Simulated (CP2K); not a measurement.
# NEXAFS of isocyanic acid from linear-response TDDFT

Where do the core excitations of isocyanic acid lie (O K and C K edges), and which settings decide that?

Main program and level: CP2K 2026.2; linear-response TDDFT with core-valence separation, all-electron GAPW.

## 1. Set-up

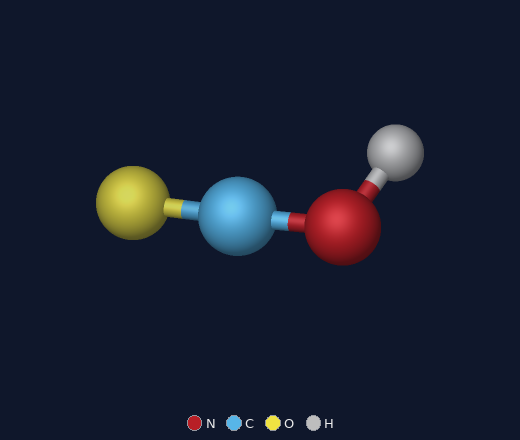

The cell as given, tilted (nitrogen red, carbon blue, oxygen yellow, hydrogen light grey).

Bond lengths: N1–C2 1.170 Å, C2–O3 1.173 Å, N1–H4 1.023 Å. Angles: N1–C2–O3 178.5°, C2–N1–H4 109.3°.

## 2. Relaxing the start structure

The start structure is a rough guess, built from the bonding pattern.

run.inp

```
&GLOBAL
  PROJECT mol
  RUN_TYPE GEO_OPT
  PRINT_LEVEL LOW
  PREFERRED_DIAG_LIBRARY SCALAPACK
&END GLOBAL
&MOTION
  &GEO_OPT
    OPTIMIZER BFGS
    MAX_ITER 60
    MAX_FORCE 6.0E-4
    MAX_DR 6.0E-3
    RMS_DR 3.0E-3
  &END GEO_OPT
&END MOTION
&FORCE_EVAL
  &DFT
    BASIS_SET_FILE_NAME BASIS_MOLOPT_UZH
    POTENTIAL_FILE_NAME POTENTIAL_UZH
    CHARGE 0
    &MGRID
      CUTOFF 320
      REL_CUTOFF 40
    &END MGRID
    &SCF
      EPS_SCF 1.0E-6
      MAX_SCF 60
    &END SCF
    &XC
      &XC_FUNCTIONAL PBE
      &END XC_FUNCTIONAL
    &END XC
  &END DFT
  &SUBSYS
    &CELL
      ABC 10 10 10
      PERIODIC XYZ
    &END CELL
    &TOPOLOGY
      &CENTER_COORDINATES
      &END CENTER_COORDINATES
    &END TOPOLOGY
    &COORD
      N    -0.728000    0.402700   -0.001100
      C     0.384900    0.107000   -0.209900
      O     1.497100   -0.214200   -0.401800
      H    -1.153900   -0.295500    0.612800
    &END COORD
    &KIND N
      BASIS_SET TZV2P-MOLOPT-PBE-GTH-q5
      POTENTIAL GTH-PBE-q5
    &END KIND
    &KIND C
      BASIS_SET TZV2P-MOLOPT-PBE-GTH-q4
      POTENTIAL GTH-PBE-q4
    &END KIND
    &KIND O
      BASIS_SET TZV2P-MOLOPT-PBE-GTH-q6
      POTENTIAL GTH-PBE-q6
    &END KIND
    &KIND H
      BASIS_SET TZV2P-MOLOPT-PBE-GTH-q1
      POTENTIAL GTH-PBE-q1
    &END KIND
  &END SUBSYS
&END FORCE_EVAL
```

On the command line:

```console
$ OMP_NUM_THREADS=2 cp2k.psmp -i run.inp -o run.out
```

Numbers of over 12 decimals in the logs are rounded to 6 here.

What it wrote:

```text
 [... set-up and first SCF ...]
    15 DIIS/Diag.  0.11E-06    0.4     0.00000010       -32.2375392157 -7.53E-12
  *** SCF run converged in    15 steps ***
  Electronic density on regular grids:        -16.0000000406       -0.0000000406
  Core density on regular grids:               15.9999999993       -0.0000000007
  Total charge density on r-space grids:       -0.0000000414
  Total charge density g-space grids:          -0.0000000414
  Overlap energy of the core charge distribution:               6.284e-06
[...]
Total charge density on r-space grids:        0.0000001210
  Total charge density g-space grids:           0.0000001210
  Overlap energy of the core charge distribution:               2.45642e-06
  Self energy of the core charge distribution:                -81.127199
  Core Hamiltonian energy:                                     23.704013
  Hartree energy:                                              33.224647
  Exchange-correlation energy:                                 -8.051124
  Total energy:                                               -32.249660
 ENERGY| Total FORCE_EVAL ( QS ) energy [hartree]            -32.249660
```

The job ended after 62 s (2 threads of Arm Neoverse V1, shared host; peak memory 0.58 GiB).

The optimisation converged. Bond lengths (Å): N1–C2 1.224, C2–O3 1.182, N–H 1.015.

## 3. O K edge, PBEh(45%), aug-cc-pVTZ

One atom of each bonding pattern is excited: O3 (bonded to C).

run.inp

```
&GLOBAL
  PROJECT mol
  RUN_TYPE ENERGY
  PRINT_LEVEL LOW
  PREFERRED_DIAG_LIBRARY SCALAPACK
&END GLOBAL
&FORCE_EVAL
  &DFT
    BASIS_SET_FILE_NAME EMSL_BASIS_SETS
    POTENTIAL_FILE_NAME POTENTIAL
    AUTO_BASIS RI_XAS MEDIUM
    CHARGE 0
    &MGRID
      CUTOFF 300
      REL_CUTOFF 50
      NGRIDS 5
    &END MGRID
    &QS
      METHOD GAPW
    &END QS
    &POISSON
      PERIODIC NONE
      PSOLVER WAVELET
    &END POISSON
    &SCF
      SCF_GUESS ATOMIC
      EPS_SCF 1.0E-07
      MAX_SCF 60
    &END SCF
    &XC
      &XC_FUNCTIONAL
        &HYB_GGA_XC_PBEH
          _BETA 0.45
        &END HYB_GGA_XC_PBEH
      &END XC_FUNCTIONAL
      &HF
        FRACTION 0.45
        &MEMORY
          MAX_MEMORY 3000
        &END MEMORY
      &END HF
    &END XC
    &XAS_TDP
      &DONOR_STATES
        DEFINE_EXCITED BY_INDEX
        ATOM_LIST 3
        STATE_TYPES 1s
        N_SEARCH 3
        LOCALIZE
      &END DONOR_STATES
      TAMM_DANCOFF T
      N_EXCITED 30
      GRID O 150 200
      &KERNEL
        RI_REGION 3
        &XC_FUNCTIONAL
          &HYB_GGA_XC_PBEH
            _BETA 0.45
          &END HYB_GGA_XC_PBEH
        &END XC_FUNCTIONAL
        &EXACT_EXCHANGE
          FRACTION 0.45
        &END EXACT_EXCHANGE
      &END KERNEL
    &END XAS_TDP
    &LOCALIZE
    &END LOCALIZE
  &END DFT
  &SUBSYS
    &CELL
      ABC 11 11 11
      PERIODIC NONE
    &END CELL
    &TOPOLOGY
      &CENTER_COORDINATES
      &END CENTER_COORDINATES
    &END TOPOLOGY
    &COORD
      N    -0.713606    0.319928    0.010295
      C     0.458872    0.018278   -0.173171
      O     1.595827   -0.139792   -0.453342
      H    -1.341092   -0.198414    0.616218
    &END COORD
    &KIND N
      BASIS_SET aug-cc-pVTZ
      POTENTIAL ALL
    &END KIND
    &KIND C
      BASIS_SET aug-cc-pVTZ
      POTENTIAL ALL
    &END KIND
    &KIND O
      BASIS_SET aug-cc-pVTZ
      POTENTIAL ALL
    &END KIND
    &KIND H
      BASIS_SET aug-cc-pVTZ
      POTENTIAL ALL
    &END KIND
  &END SUBSYS
&END FORCE_EVAL
```

What it wrote:

```text
[banner, memory and clock lines left out]
 [... set-up lines ...]
 [... banner ...]
 TOTAL NUMBERS AND MAXIMUM NUMBERS
  Total number of            - Atomic kinds:                                   4
                             - Atoms:                                          4
                             - Shell sets:                                    48
                             - Shells:                                        51
                             - Primitive Cartesian functions:                 77
                             - Cartesian basis functions:                    190
                             - Spherical basis functions:                    161
  Maximum angular momentum of the orbital basis functions:                     3
 SCF PARAMETERS         Density guess:                                    ATOMIC
                        max_scf:                                              60
                        max_scf_history:                                       0
                        max_diis:                                              4
                        eps_scf:                                        1.00E-07
                        eps_scf_history:                                0.00E+00
                        eps_diis:                                       1.00E-01
                        eps_eigval:                                     1.00E-05
                        level_shift [a.u.]:                             0.000000
                        Mixing method:                           DIRECT_P_MIXING
                        No outer SCF
 Extrapolation method: initial_guess
 Number of electrons:                                                         22
 Number of occupied orbitals:                                                 11
 Number of molecular orbitals:                                                11
 Number of orbital functions:                                                161
 Number of independent orbital functions:                                    161
 SCF WAVEFUNCTION OPTIMIZATION
  Step     Update method      Time    Convergence         Total energy    Change
     1 P_Mix/Diag. 0.40E+00   13.2     0.23025070      -169.0920807255 -1.69E+02
     2 P_Mix/Diag. 0.40E+00    1.6     0.12952318      -168.8003389040  2.92E-01
     3 P_Mix/Diag. 0.40E+00    1.6     0.08343104      -168.6740600865  1.26E-01
     4 DIIS/Diag.  0.11E-01    1.6     0.05630966      -168.6167595739  5.73E-02
     5 DIIS/Diag.  0.12E-01    1.6     0.00911478      -168.5578753101  5.89E-02
     6 DIIS/Diag.  0.32E-01    1.6     0.00794257      -168.5568973089  9.78E-04
     7 DIIS/Diag.  0.14E-01    1.6     0.00621406      -168.5578345838 -9.37E-04
     8 DIIS/Diag.  0.41E-03    1.6     0.00008558      -168.5580496710 -2.15E-04
     9 DIIS/Diag.  0.23E-03    1.6     0.00004018      -168.5580497907 -1.20E-07
    10 DIIS/Diag.  0.93E-04    1.6     0.00001607      -168.5580498258 -3.51E-08
    11 DIIS/Diag.  0.45E-04    1.6     0.00000849      -168.5580498316 -5.76E-09
    12 DIIS/Diag.  0.20E-04    1.6     0.00000292      -168.5580498332 -1.66E-09
    13 DIIS/Diag.  0.93E-05    1.6     0.00000155      -168.5580498334 -1.75E-10
    14 DIIS/Diag.  0.52E-05    1.6     0.00000102      -168.5580498334 -4.15E-11
    15 DIIS/Diag.  0.32E-05    1.6     0.00000049      -168.5580498335 -1.24E-11
    16 DIIS/Diag.  0.13E-05    1.6     0.00000025      -168.5580498335 -5.51E-12
    17 DIIS/Diag.  0.60E-06    1.6     0.00000011      -168.5580498335 -1.56E-12
    18 DIIS/Diag.  0.30E-06    1.6     0.00000004      -168.5580498335 -1.42E-13
  *** SCF run converged in    18 steps ***
  Electronic density on regular grids:        -16.1317831149        5.8682168851
  Core density on regular grids:               22.0000000000       -0.0000000000
  Hard and soft densities (Lebedev):         -121.1477581133     -115.2795427989
  Total Rho_soft + Rho1_hard - Rho1_soft      -21.9999984292
  Total charge density (r-space):               0.0000015708
  Total Rho_soft + Rho0_soft (g-space):         0.0000014757
  Overlap energy of the core charge distribution:               9.9813e-06
  Self energy of the core charge distribution:               -151.232918
  Core Hamiltonian energy:                                    -20.847458
  Hartree energy:                                              48.917169
  Exchange-correlation energy:                                 -4.736694
  Hartree-Fock Exchange energy:                                -9.132657
  GAPW| Exc from hard and soft atomic rho1:                    -7.165018
  GAPW| local Eh = 1 center integrals:                        -24.360484
  Total energy:                                              -168.558050
  !===========================================================================!
  !                              XAS TDP                                      !
  !    Starting TDDFPT driven X-rays absorption spectroscopy calculations     !
  !===========================================================================!
  # Create and initialize the XAS_TDP environment
 LOCALIZE| The spread relative to a set of orbitals is computed
 LOCALIZE| Orbitals to be localized: Those with index between          1 and        3
 LOCALIZE| Spread defined by the Berry phase operator
 LOCALIZE| Optimal unitary transformation generated by Jacobi algorithm
  XAS_TDP| Reference calculation: Restricted Closed-Shell Kohn-Sham
  XAS_TDP| Tamm-Dancoff Approximation (TDA): On
  XAS_TDP| Transition Dipole Representation: VELOCITY
  XAS_TDP| EPS_PGF_XAS: 1.0E-05 (= EPS_PGF_ORB)
  XAS_TDP| EPS_FILTER: 1.0E-10
  XAS_TDP| Radial Grid(s) Info: Kind,  na,  nr
                                   O, 150, 200
  XAS_TDP| RI Region's Radius:  3.00 Ang
  XAS_TDP| XC Kernel Functional(s) used for the kernel:
 [... set-up lines ...]
  XAS_TDP| Exact Exchange Kernel: Yes
  EXACT_EXCHANGE| Scale: 0.450
  EXACT_EXCHANGE| Potential : Coulomb
  EXACT_EXCHANGE| EPS_SCREENING: 1.0E-08
  XAS_TDP| Overlap matrix occupation:  1.00
  # Localizing core orbitals for better identification
    Spread Functional     sum_in -w_i ln(|z_in|^2)    sum_in w_i(1-|z_in|^2)
                          sum_in w_i(1-|z_in|^2)/n
    Initial Spread (Berry) :                 0.2231497276        0.2228814552
                                             0.0742938184
    Localization by iterative Jacobi rotation
    Localization  for spin   1 converged in      1 iterations
    Spread Functional     sum_in -w_i ln(|z_in|^2)    sum_in w_i(1-|z_in|^2)
                          sum_in w_i(1-|z_in|^2)/n
    Total Spread (Berry) :                   0.2231492822        0.2228810110
                                             0.0742936703
  # Diagonalize localized MOs wrt the KS matrix in the subspace of each excited
    atom for better donor state identification.
  # Assign the relevant subset of the    3  lowest energy MOs to excited atoms
                    Associated    Associated        Distance to   MO spread (Ang^2)
  Spin  MO index    atom index     atom kind    MO center (Ang)   -w_i ln(|z_ij|^2)
     1         1             3             O          1.737E-04           1.499E-02
  # Integrating the xc kernel on the atomic grids ...
      Excited atom, natoms in RI_REGION:
                 3                    3
  # Computing the RI 3-center Coulomb integrals ...
  # Computing the RI 3-center Exchange integrals for batch    1(/   1) of 1 atoms of kind: O
  # Start of calculations for donor state of type 1s for atom   3 of kind O
    The following localized MO(s) have been associated with the donor state(s)
    based on the overlap with the components of a minimal STO basis:
                                             Spin   MO index     overlap(sum)
                                                1          1          1.00050
    The next best overlap for spin 1 is 0.00000 for MO with index    1
    Mulliken population analysis retricted to the associated MO(s) yields:
                                                  Spin  MO index     charge
                                                     1         1      1.001
    Calculations done:
    First singlet XAS excitation energy (eV):                529.245532
  !===========================================================================!
  !     End of TDDFPT driven X-rays absorption spectroscopy calculations      !
  !===========================================================================!
 ENERGY| Total FORCE_EVAL ( QS ) energy [hartree]           -168.558050
```

The job ended after 47 s (2 threads; peak memory 1.6 GiB).

161 basis functions. The leading line of an atom is its first one with 35 % of the strongest within 2.5 eV of its lowest line over the strength cut. The first lines with a strength over 0.0015, states within 0.01 eV together:

```csv
atom,energy (eV),states,"strength, one atom"
O3 (bonded to C),529.25,1,0.0363
,530.90,1,0.0325
,531.86,1,0.0061
,533.98,1,0.0039
,534.40,1,0.0085
,535.41,1,0.0029
,536.36,1,0.0093
```

On this uncorrected scale the thresholds (GW2X ionisation energy less its shift, from the run below) lie at O3 534.4 eV; lines above them are discretised continuum.

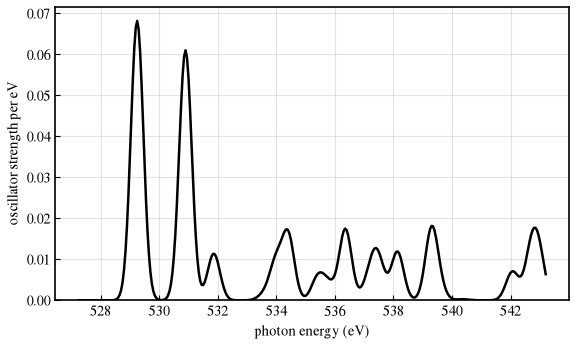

The O K spectrum of all atoms, Gaussian full width 0.5 eV.

## 4. GW2X correction, O K edge

Changed: GW2X switched on. The orbitals of the earlier run with this functional and basis are copied in, so most of the SCF is skipped.

run.inp, as its differences from that of step 3:

```diff
@@ -25,3 +25,3 @@
     &SCF
-      SCF_GUESS ATOMIC
+      SCF_GUESS RESTART
       EPS_SCF 1.0E-07
@@ -64,2 +64,4 @@
       &END KERNEL
+      &GW2X
+      &END GW2X
     &END XAS_TDP
```

What it wrote:

```text
 [... SCF ...]
 Total energy:                                              -168.558050
 [...]
  # Start of calculations for donor state of type 1s for atom   3 of kind O
    The following localized MO(s) have been associated with the donor state(s)
    based on the overlap with the components of a minimal STO basis:
                                             Spin   MO index     overlap(sum)
                                                1          1          1.00050
    The next best overlap for spin 1 is 0.00000 for MO with index    1
    Mulliken population analysis retricted to the associated MO(s) yields:
                                                  Spin  MO index     charge
                                                     1         1      1.001
    - GW2X correction for donor MO with spin  1 and MO index    1:
                             iteration                convergence (eV)
                                     1                       17.496979
                                     2                        5.766587
                                     3                        0.194480
                                     4                        0.000173
      Final GW2X shift for this donor MO (eV):   3.051116
    Calculations done:
    First singlet XAS excitation energy (eV):                532.296640
    Ionization potentials for XPS (GW2X):                    537.493009
  !===========================================================================!
  !     End of TDDFPT driven X-rays absorption spectroscopy calculations      !
  !===========================================================================!
 ENERGY| Total FORCE_EVAL ( QS ) energy [hartree]           -167.818474
```

The job ended after 21 s (2 threads; peak memory 1.7 GiB; 34 s of CPU time).

The closing ENERGY line (-167.818 Ha) differs from the SCF total energy (-168.558 Ha); it is printed after the GW2X step and isn't used here.

Against PBEh(45%) in aug-cc-pVTZ, the leading line moves by +3.05 eV, to 532.30 eV.

```csv
atom,GW2X shift (eV),core ionisation energy (eV),leading line (eV),term value (eV)
O3,3.05,537.49,532.30,5.19
```

## 5. C K edge, PBEh(45%), aug-cc-pVTZ

One atom of each bonding pattern is excited: C2 (bonded to N and O).

run.inp, as its differences from that of step 4:

```diff
@@ -45,3 +45,3 @@
         DEFINE_EXCITED BY_INDEX
-        ATOM_LIST 3
+        ATOM_LIST 2
         STATE_TYPES 1s
@@ -52,3 +52,3 @@
       N_EXCITED 30
-      GRID O 150 200
+      GRID C 150 200
       &KERNEL
@@ -64,4 +64,2 @@
       &END KERNEL
-      &GW2X
-      &END GW2X
     &END XAS_TDP
```

What it wrote:

```text
 [... SCF ...]
 Total energy:                                              -168.558050
 [...]
  # Start of calculations for donor state of type 1s for atom   2 of kind C
    The following localized MO(s) have been associated with the donor state(s)
    based on the overlap with the components of a minimal STO basis:
                                             Spin   MO index     overlap(sum)
                                                1          3          1.01085
    The next best overlap for spin 1 is 0.00000 for MO with index    1
    Mulliken population analysis retricted to the associated MO(s) yields:
                                                  Spin  MO index     charge
                                                     1         3      1.012
    Calculations done:
    First singlet XAS excitation energy (eV):                283.696144
  !===========================================================================!
  !     End of TDDFPT driven X-rays absorption spectroscopy calculations      !
  !===========================================================================!
 ENERGY| Total FORCE_EVAL ( QS ) energy [hartree]           -168.558050
```

It took 20 s on 2 threads; peak memory 1.6 GiB.

161 basis functions. The leading line of an atom is its first one with 35 % of the strongest within 2.5 eV of its lowest line over the strength cut. The first lines with a strength over 0.0015, states within 0.01 eV together:

```csv
atom,energy (eV),states,"strength, one atom"
C2 (bonded to N and O),283.70,1,0.0791
,285.02,1,0.0815
,293.17,1,0.0022
,293.94,1,0.0052
,294.64,1,0.0036
,295.16,1,0.0028
,295.62,1,0.0049
```

On this uncorrected scale the thresholds (GW2X ionisation energy less its shift, from the run below) lie at C2 290.2 eV; lines above them are discretised continuum.

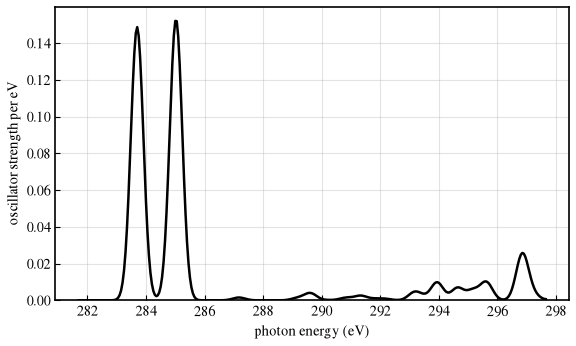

The C K spectrum of all atoms, Gaussian full width 0.5 eV.

## 6. GW2X correction, C K edge

Changed: GW2X switched on. The orbitals of the earlier run with this functional and basis are copied in, so most of the SCF is skipped.

run.inp, as its differences from that of step 5:

```diff
@@ -64,2 +64,4 @@
       &END KERNEL
+      &GW2X
+      &END GW2X
     &END XAS_TDP
```

What it wrote:

```text
 [... SCF ...]
 Total energy:                                              -168.558050
 [...]
  # Start of calculations for donor state of type 1s for atom   2 of kind C
    The following localized MO(s) have been associated with the donor state(s)
    based on the overlap with the components of a minimal STO basis:
                                             Spin   MO index     overlap(sum)
                                                1          3          1.01085
[...]
3                        0.007931
      Final GW2X shift for this donor MO (eV):   5.967973
    Calculations done:
    First singlet XAS excitation energy (eV):                289.664117
    Ionization potentials for XPS (GW2X):                    296.138049
  !===========================================================================!
  !     End of TDDFPT driven X-rays absorption spectroscopy calculations      !
  !===========================================================================!
 ENERGY| Total FORCE_EVAL ( QS ) energy [hartree]           -167.818474
```

The job ended after 22 s (2 threads; peak memory 1.7 GiB; 35 s of CPU time).

The closing ENERGY line (-167.818 Ha) differs from the SCF total energy (-168.558 Ha); it is printed after the GW2X step and isn't used here.

Against PBEh(45%) in aug-cc-pVTZ, the leading line moves by +5.96 eV, to 289.66 eV.

```csv
atom,GW2X shift (eV),core ionisation energy (eV),leading line (eV),term value (eV)
C2,5.97,296.14,289.66,6.48
```

(Part 1 of 2 ends here.)

[Banner, clock and machine lines of the logs are left out without a mark of their own.]

[Logs are printed without paths, hosts, clocks, repeated set-up lines and the standing remarks that a program may print on its own settings, such as how far it seeks lower states.]

[Hosts, paths, dates, database ids (printed as entryN), source tags and the programs' standing remarks are cut or masked in the printed files.]
